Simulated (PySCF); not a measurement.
# Single-point calculation, with input and output: SOF2

System: SOF2, SMILES O=S(F)F.
Method: CCSD(T)/6-311++G(2d,2p), RHF (PySCF 2.14.0).

The geometry comes from this level: PBE0-D4/def2-TZVP.

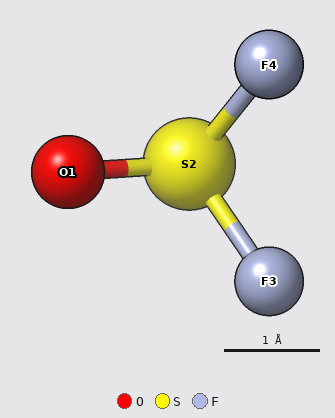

**Figure 1.** The structure (ball-and-stick view, seen at a tilt; atoms are numbered from 1 in the order of the input). Bond lengths as drawn: F–S 1.59 Å and O–S 1.42 Å.

**Input file (input.py)**
```python
# O=S(F)F
from pyscf import gto, scf, cc

mol = gto.M(
    atom=[
    ('O', (0.932400, 0.066600, -1.017800)),
    ('S', (-0.151300, -0.426200, -0.245700)),
    ('F', (-1.124400, 0.804200, 0.000400)),
    ('F', (0.343300, -0.444600, 1.263100)),
],
    spin=0,
    verbose=4,
    charge=0,
    max_memory=1860,
    basis='6-311++g(2d,2p)',
)

mf = scf.RHF(mol)
mf.kernel()

mycc = cc.CCSD(mf, frozen=8)
mycc.kernel()
e_t = mycc.ccsd_t()
energy = mycc.e_tot + e_t
print('Final energy', energy)
mf.analyze()
```

Run on 1 thread of AMD EPYC (Zen 3), 16 GiB of memory available, shared host.

Launched with:
```bash
OMP_NUM_THREADS=1 python input.py
```

**Log**
```
PySCF version 2.14.0

[INPUT] num. atoms = 4
[INPUT] num. electrons = 42
[INPUT] charge = 0
[INPUT] spin (= nelec alpha-beta = 2S) = 0
[INPUT] symmetry False subgroup None
[INPUT] Mole.unit = angstrom
[INPUT] Symbol           X                Y                Z      unit          X                Y                Z       unit  Magmom
[INPUT]  1 O      0.932400000000   0.066600000000  -1.017800000000 AA    1.761980638544   0.125855759896  -1.923363249582 Bohr   0.0
[INPUT]  2 S     -0.151300000000  -0.426200000000  -0.245700000000 AA   -0.285915562647  -0.805401274290  -0.464305708806 Bohr   0.0
[INPUT]  3 F     -1.124400000000   0.804200000000   0.000400000000 AA   -2.124808054461   1.519717749375   0.000755890450 Bohr   0.0
[INPUT]  4 F      0.343300000000  -0.444600000000   1.263100000000 AA    0.648742978563  -0.840172234982   2.386913067938 Bohr   0.0

nuclear repulsion = 193.929517224793
number of shells = 48
number of NR pGTOs = 174
number of NR cGTOs = 116
basis = 6-311++g(2d,2p)
ecp = {}

******** <class 'pyscf.scf.hf.RHF'> ********
method = RHF
initial guess = minao
damping factor = 0
level_shift factor = 0
DIIS = <class 'pyscf.scf.diis.CDIIS'>
diis_start_cycle = 1
diis_space = 8
diis_damp = 0
SCF conv_tol = 1e-09
SCF conv_tol_grad = None
SCF max_cycles = 50
direct_scf = True
direct_scf_tol = 1e-13
Set gradient conv threshold to 3.16228e-05
Initial guess from minao.
init E= -672.107298105202
  HOMO = -0.355742162008866  LUMO = 0.0112570088838146  gap/eV = 9.98656
cycle= 1 E= -671.166095722181  delta_E= 0.941  |g|= 0.882  |ddm|= 2.27
  HOMO = -0.49601604456272  LUMO = 0.0193983508119196  gap/eV = 14.02514
cycle= 2 E= -671.249154780436  delta_E= -0.0831  |g|= 0.622  |ddm|=    1
  HOMO = -0.514811782752211  LUMO = 0.0624488169806662  gap/eV = 15.70806
cycle= 3 E= -671.311920718759  delta_E= -0.0628  |g|= 0.0793  |ddm|= 0.388
  HOMO = -0.497768778057067  LUMO = 0.0637494776662261  gap/eV = 15.27969
cycle= 4 E= -671.313238193374  delta_E= -0.00132  |g|= 0.0279  |ddm|= 0.0755
  HOMO = -0.500806915033428  LUMO = 0.063881960955769  gap/eV = 15.36597
cycle= 5 E= -671.313471683811  delta_E= -0.000233  |g|= 0.011  |ddm|= 0.0413
  HOMO = -0.501344090955618  LUMO = 0.0638652518879571  gap/eV = 15.38013
cycle= 6 E= -671.313505826766  delta_E= -3.41e-05  |g|= 0.00294  |ddm|= 0.0141
  HOMO = -0.501271227063187  LUMO = 0.0638909640435514  gap/eV = 15.37885
cycle= 7 E= -671.313512868591  delta_E= -7.04e-06  |g|= 0.000867  |ddm|= 0.00943
  HOMO = -0.501237793423349  LUMO = 0.0639248610361419  gap/eV = 15.37886
cycle= 8 E= -671.313513403532  delta_E= -5.35e-07  |g|= 0.000219  |ddm|= 0.00223
  HOMO = -0.501225377858316  LUMO = 0.0639329753215624  gap/eV = 15.37874
cycle= 9 E= -671.31351344075  delta_E= -3.72e-08  |g|= 4.96e-05  |ddm|= 0.000577
  HOMO = -0.501229642743398  LUMO = 0.0639327785506205  gap/eV = 15.37885
cycle= 10 E= -671.313513442827  delta_E= -2.08e-09  |g|= 1.88e-05  |ddm|= 0.00011
  HOMO = -0.501233874640697  LUMO = 0.0639325207721775  gap/eV = 15.37896
cycle= 11 E= -671.313513443204  delta_E= -3.77e-10  |g|= 4.25e-06  |ddm|= 5.77e-05
  HOMO = -0.501234232478437  LUMO = 0.0639325063506592  gap/eV = 15.37897
Extra cycle  E= -671.313513443218  delta_E= -1.41e-11  |g|= 2.26e-06  |ddm|= 6.18e-06
converged SCF energy = -671.313513443218

******** <class 'pyscf.cc.ccsd.CCSD'> ********
CC2 = 0
CCSD nocc = 13, nmo = 108
frozen orbitals 8
max_cycle = 50
direct = 0
conv_tol = 1e-07
conv_tol_normt = 1e-05
diis_space = 6
diis_start_cycle = 0
diis_start_energy_diff = 1e+09
Init t2, MP2 energy = -672.150564312722  E_corr(MP2) -0.837050869504296
Init E_corr(CCSD) = -0.83705086950675
cycle = 1  E_corr(CCSD) = -0.802672032904026  dE = 0.0343788366  norm(t1,t2) = 0.0862679
cycle = 2  E_corr(CCSD) = -0.831514227066613  dE = -0.0288421942  norm(t1,t2) = 0.0292942
cycle = 3  E_corr(CCSD) = -0.828819170386954  dE = 0.00269505668  norm(t1,t2) = 0.0194169
cycle = 4  E_corr(CCSD) = -0.831042045013745  dE = -0.00222287463  norm(t1,t2) = 0.00674481
cycle = 5  E_corr(CCSD) = -0.831478681162564  dE = -0.000436636149  norm(t1,t2) = 0.00205857
cycle = 6  E_corr(CCSD) = -0.831289018393335  dE = 0.000189662769  norm(t1,t2) = 0.000796185
cycle = 7  E_corr(CCSD) = -0.831233404156304  dE = 5.5614237e-05  norm(t1,t2) = 0.000228012
cycle = 8  E_corr(CCSD) = -0.831254148172294  dE = -2.0744016e-05  norm(t1,t2) = 6.41901e-05
cycle = 9  E_corr(CCSD) = -0.831256416561112  dE = -2.26838882e-06  norm(t1,t2) = 3.1938e-05
cycle = 10  E_corr(CCSD) = -0.831254064674456  dE = 2.35188666e-06  norm(t1,t2) = 8.58227e-06
cycle = 11  E_corr(CCSD) = -0.831254430701168  dE = -3.66026712e-07  norm(t1,t2) = 3.72461e-06
cycle = 12  E_corr(CCSD) = -0.831254146457976  dE = 2.84243191e-07  norm(t1,t2) = 1.54332e-06
cycle = 13  E_corr(CCSD) = -0.831254186179493  dE = -3.97215169e-08  norm(t1,t2) = 6.06153e-07
```

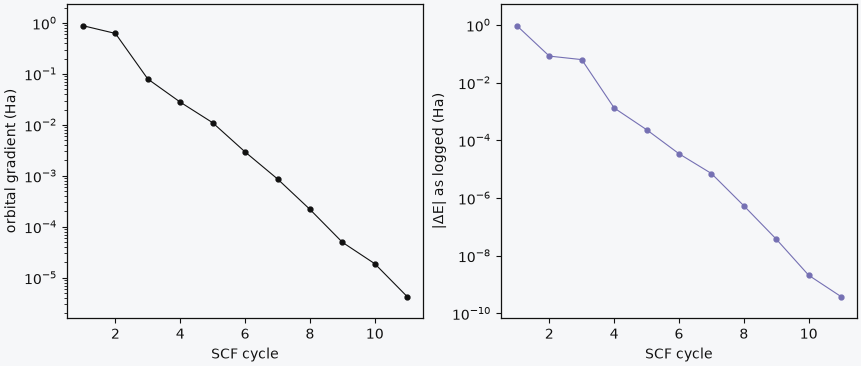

**Figure 2.** Convergence of the self-consistent field: orbital gradient and size of the energy change against the SCF cycle. The residual falls at every step.

```
CCSD converged
E(CCSD) = -672.1447676293975  E_corr = -0.8312541861794932
CCSD(T) correction = -0.032038894800957
Final energy -672.1768065241985
**** SCF Summaries ****
Total Energy =                        -671.313513443217971
Nuclear Repulsion Energy =             193.929517224793244
One-electron Energy =                -1315.382708736465247
Two-electron Energy =                  450.139678068454089
Two-electron Coulomb Energy =          503.619221881555234
DFT Exchange-Correlation Energy =      -53.479543813101145
HOMO-LUMO gap [eV] =                    15.378970295943059
**** MO energy ****
MO #1   energy= -92.2432739502656  occ= 2
MO #2   energy= -26.3709501391179  occ= 2
MO #3   energy= -26.3709285092369  occ= 2
MO #4   energy= -20.6163551424535  occ= 2
MO #5   energy= -9.21945447183577  occ= 2
MO #6   energy= -6.90140687042811  occ= 2
MO #7   energy= -6.90134978107136  occ= 2
MO #8   energy= -6.89751354718578  occ= 2
MO #9   energy= -1.71770394499507  occ= 2
MO #10  energy= -1.65826777607883  occ= 2
MO #11  energy= -1.46445773004297  occ= 2
MO #12  energy= -0.989798791113401 occ= 2
MO #13  energy= -0.825167809429028 occ= 2
MO #14  energy= -0.798707869273025 occ= 2
MO #15  energy= -0.775336454035091 occ= 2
MO #16  energy= -0.72373717501193  occ= 2
MO #17  energy= -0.712155377846304 occ= 2
MO #18  energy= -0.688677733960739 occ= 2
MO #19  energy= -0.611501280730393 occ= 2
MO #20  energy= -0.563697374972864 occ= 2
MO #21  energy= -0.501234232478437 occ= 2
MO #22  energy= 0.0639325063506592 occ= 0
MO #23  energy= 0.0703088549129451 occ= 0
MO #24  energy= 0.0824068540744453 occ= 0
MO #25  energy= 0.0972235740352884 occ= 0
MO #26  energy= 0.1223484187686    occ= 0
MO #27  energy= 0.163031816803596  occ= 0
MO #28  energy= 0.235574020824261  occ= 0
MO #29  energy= 0.266252881317273  occ= 0
MO #30  energy= 0.289606344261467  occ= 0
MO #31  energy= 0.300797808941599  occ= 0
MO #32  energy= 0.300844362151894  occ= 0
MO #33  energy= 0.315712124193961  occ= 0
MO #34  energy= 0.331351074412391  occ= 0
MO #35  energy= 0.377978562523288  occ= 0
MO #36  energy= 0.37861394181855   occ= 0
MO #37  energy= 0.391577455084378  occ= 0
MO #38  energy= 0.393292520321649  occ= 0
MO #39  energy= 0.407661744290965  occ= 0
MO #40  energy= 0.410104021524067  occ= 0
MO #41  energy= 0.467006204521486  occ= 0
MO #42  energy= 0.513919604034166  occ= 0
MO #43  energy= 0.536415470338912  occ= 0
MO #44  energy= 0.599875270146215  occ= 0
MO #45  energy= 0.645384240914043  occ= 0
MO #46  energy= 0.688165800442048  occ= 0
MO #47  energy= 0.891690627229337  occ= 0
MO #48  energy= 0.989697911424391  occ= 0
MO #49  energy= 0.998598746465157  occ= 0
MO #50  energy= 1.27621087200051   occ= 0
MO #51  energy= 1.28105579611338   occ= 0
MO #52  energy= 1.32037561514637   occ= 0
MO #53  energy= 1.46023827158741   occ= 0
MO #54  energy= 1.5489110380023    occ= 0
MO #55  energy= 1.56565828670436   occ= 0
MO #56  energy= 1.58600362747321   occ= 0
MO #57  energy= 1.60712178578423   occ= 0
MO #58  energy= 1.64573976931789   occ= 0
MO #59  energy= 1.71048479667969   occ= 0
MO #60  energy= 1.73247438636266   occ= 0
MO #61  energy= 1.73776197197466   occ= 0
MO #62  energy= 1.91733980994249   occ= 0
MO #63  energy= 1.93015062665224   occ= 0
MO #64  energy= 1.93708923988632   occ= 0
MO #65  energy= 1.9588612283883    occ= 0
MO #66  energy= 2.00518627816521   occ= 0
MO #67  energy= 2.12272865585375   occ= 0
MO #68  energy= 2.16451344872933   occ= 0
MO #69  energy= 2.20140682792077   occ= 0
MO #70  energy= 2.22798819971338   occ= 0
MO #71  energy= 2.2357444740462    occ= 0
MO #72  energy= 2.25864459381577   occ= 0
MO #73  energy= 2.2816271918981    occ= 0
MO #74  energy= 2.33771436807081   occ= 0
MO #75  energy= 2.35722391331536   occ= 0
MO #76  energy= 2.38444600470248   occ= 0
MO #77  energy= 2.4396132891351    occ= 0
MO #78  energy= 2.54531576597358   occ= 0
MO #79  energy= 2.75032724367472   occ= 0
MO #80  energy= 2.87464286566832   occ= 0
MO #81  energy= 2.95472764560067   occ= 0
MO #82  energy= 3.10150730948587   occ= 0
MO #83  energy= 3.23405598450985   occ= 0
MO #84  energy= 3.24945193731511   occ= 0
MO #85  energy= 5.49249774844904   occ= 0
MO #86  energy= 5.49312937406284   occ= 0
MO #87  energy= 5.74678354755913   occ= 0
MO #88  energy= 6.80478776045641   occ= 0
MO #89  energy= 6.87551024033181   occ= 0
MO #90  energy= 6.88532611983955   occ= 0
MO #91  energy= 6.89417829965419   occ= 0
MO #92  energy= 6.95089498553135   occ= 0
MO #93  energy= 7.00294076388011   occ= 0
MO #94  energy= 7.24069175753867   occ= 0
MO #95  energy= 7.27416302271309   occ= 0
MO #96  energy= 7.43236027487969   occ= 0
MO #97  energy= 7.47095492030535   occ= 0
MO #98  energy= 7.7770027929724    occ= 0
MO #99  energy= 8.6556559899428    occ= 0
MO #100 energy= 9.61084609296413   occ= 0
MO #101 energy= 9.61570272275301   occ= 0
MO #102 energy= 9.61710269654895   occ= 0
MO #103 energy= 9.64996130020644   occ= 0
MO #104 energy= 9.70859438437629   occ= 0
MO #105 energy= 9.75841462916589   occ= 0
MO #106 energy= 9.81902542301597   occ= 0
MO #107 energy= 9.87986062471328   occ= 0
MO #108 energy= 10.081935609434    occ= 0
MO #109 energy= 10.1704063862846   occ= 0
MO #110 energy= 18.2947304279403   occ= 0
MO #111 energy= 18.3282845103537   occ= 0
MO #112 energy= 18.4869536566452   occ= 0
MO #113 energy= 51.5466487174811   occ= 0
MO #114 energy= 68.7248641112708   occ= 0
MO #115 energy= 68.7356769898765   occ= 0
MO #116 energy= 192.549696602089   occ= 0
 ** Mulliken pop on meta-lowdin orthogonal AOs  **
 ** Mulliken pop  **
pop of  0 O 1s            1.99999
pop of  0 O 2s            1.76796
pop of  0 O 3s            0.00874
pop of  0 O 4s            0.00303
pop of  0 O 5s            0.00079
pop of  0 O 2px           1.56214
pop of  0 O 2py           1.72996
pop of  0 O 2pz           1.65018
pop of  0 O 3px           0.00259
pop of  0 O 3py           0.00589
pop of  0 O 3pz           0.00417
pop of  0 O 4px           0.00353
pop of  0 O 4py           0.00480
pop of  0 O 4pz           0.00414
pop of  0 O 5px           0.00061
pop of  0 O 5py           0.00087
pop of  0 O 5pz           0.00066
pop of  0 O 3dxy          0.00790
pop of  0 O 3dyz          0.00524
pop of  0 O 3dz^2         0.00672
pop of  0 O 3dxz          0.01189
pop of  0 O 3dx2-y2       0.00917
pop of  0 O 4dxy          0.00076
pop of  0 O 4dyz          0.00050
pop of  0 O 4dz^2         0.00069
pop of  0 O 4dxz          0.00097
pop of  0 O 4dx2-y2       0.00088
pop of  1 S 1s            1.99994
pop of  1 S 2s            1.99992
pop of  1 S 3s            1.52076
pop of  1 S 4s            0.01954
pop of  1 S 5s            0.00035
pop of  1 S 6s            0.00086
pop of  1 S 7s            0.00014
pop of  1 S 2px           1.99997
pop of  1 S 2py           1.99996
pop of  1 S 2pz           1.99996
pop of  1 S 3px           0.81743
pop of  1 S 3py           1.03540
pop of  1 S 3pz           0.64312
pop of  1 S 4px           0.01694
pop of  1 S 4py           0.01354
pop of  1 S 4pz           0.01530
pop of  1 S 5px           0.00502
pop of  1 S 5py           0.00148
pop of  1 S 5pz           0.00447
pop of  1 S 6px           0.00024
pop of  1 S 6py           0.00019
pop of  1 S 6pz           0.00022
pop of  1 S 7px           0.00009
pop of  1 S 7py           0.00013
pop of  1 S 7pz           0.00011
pop of  1 S 3dxy          0.03455
pop of  1 S 3dyz          0.02206
pop of  1 S 3dz^2         0.04118
pop of  1 S 3dxz          0.02326
pop of  1 S 3dx2-y2       0.02425
pop of  1 S 4dxy          0.00292
pop of  1 S 4dyz          0.00089
pop of  1 S 4dz^2         0.00344
pop of  1 S 4dxz          0.00270
pop of  1 S 4dx2-y2       0.00090
pop of  2 F 1s            1.99999
pop of  2 F 2s            1.89639
pop of  2 F 3s            0.00457
pop of  2 F 4s            0.00369
pop of  2 F 5s            0.00144
pop of  2 F 2px           1.83412
pop of  2 F 2py           1.75438
pop of  2 F 2pz           1.94107
pop of  2 F 3px           0.00364
pop of  2 F 3py           0.00280
pop of  2 F 3pz           0.00251
pop of  2 F 4px           0.00487
pop of  2 F 4py           0.00617
pop of  2 F 4pz           0.00375
pop of  2 F 5px           0.00052
pop of  2 F 5py           0.00076
pop of  2 F 5pz           0.00071
pop of  2 F 3dxy          0.00605
pop of  2 F 3dyz          0.00190
pop of  2 F 3dz^2         0.00205
pop of  2 F 3dxz          0.00107
pop of  2 F 3dx2-y2       0.00275
pop of  2 F 4dxy          0.00077
pop of  2 F 4dyz          0.00024
pop of  2 F 4dz^2         0.00026
pop of  2 F 4dxz          0.00014
pop of  2 F 4dx2-y2       0.00040
pop of  3 F 1s            1.99999
pop of  3 F 2s            1.89640
pop of  3 F 3s            0.00457
pop of  3 F 4s            0.00369
pop of  3 F 5s            0.00143
pop of  3 F 2px           1.91800
pop of  3 F 2py           1.95625
pop of  3 F 2pz           1.65533
pop of  3 F 3px           0.00335
pop of  3 F 3py           0.00377
pop of  3 F 3pz           0.00184
pop of  3 F 4px           0.00404
pop of  3 F 4py           0.00354
pop of  3 F 4pz           0.00721
pop of  3 F 5px           0.00078
pop of  3 F 5py           0.00072
pop of  3 F 5pz           0.00049
pop of  3 F 3dxy          0.00031
pop of  3 F 3dyz          0.00230
pop of  3 F 3dz^2         0.00665
pop of  3 F 3dxz          0.00417
pop of  3 F 3dx2-y2       0.00038
pop of  3 F 4dxy          0.00005
pop of  3 F 4dyz          0.00029
pop of  3 F 4dz^2         0.00082
pop of  3 F 4dxz          0.00059
pop of  3 F 4dx2-y2       0.00006
 ** Mulliken atomic charges  **
charge of    0O =     -0.79476
charge of    1S =      1.74878
charge of    2F =     -0.47700
charge of    3F =     -0.47701
Dipole moment(X, Y, Z, Debye): -1.36267, -1.58519,  0.01558
```

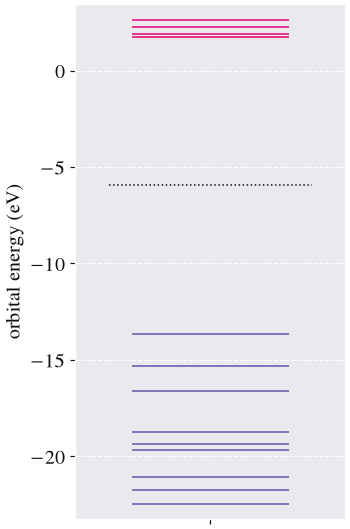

**Figure 3.** Orbital energies near the frontier (SCF reference); the dotted line parts filled from empty levels, and levels within 0.02 eV of each other stand side by side. Highest filled −13.64 eV, lowest empty 1.74 eV, 15.38 eV apart.

**Summary**

| quantity | value |
| --- | --- |
| outcome | converged |
| total energy | −672.176807 hartree |
| SCF energy | −671.313513 hartree |
| correlation energy | −0.863293 hartree |
| (T) correction | −0.032039 hartree |
| basis functions | 116 |
| T1 diagnostic | 0.018 |
| HOMO of the SCF reference | −13.64 eV |
| LUMO of the SCF reference | 1.74 eV |
| wall time | 68 s |
| peak memory | 1 GiB |
